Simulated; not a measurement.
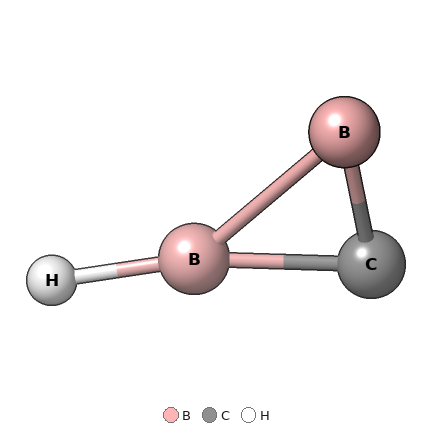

State: charge +1, singlet. Computed geometry: PBE0-D4/def2-TZVP optimisation. No frequency run is at hand to confirm it as a minimum. Properties computed with RKS PBE0-D4/def2-TZVPP.

Question: Give the HOMO energy (Kohn–Sham orbital) at this level.

Answer: −16.25 eV.

Question: What is the LUMO energy (Kohn–Sham orbital)?

Answer: −12.77 eV.

Cost: the PBE0-D4/def2-TZVPP run behind this (4 atoms in its input) took 0.65 s (wall time) on 2 threads of Arm Neoverse V1. The host was shared, and the program was a development build.
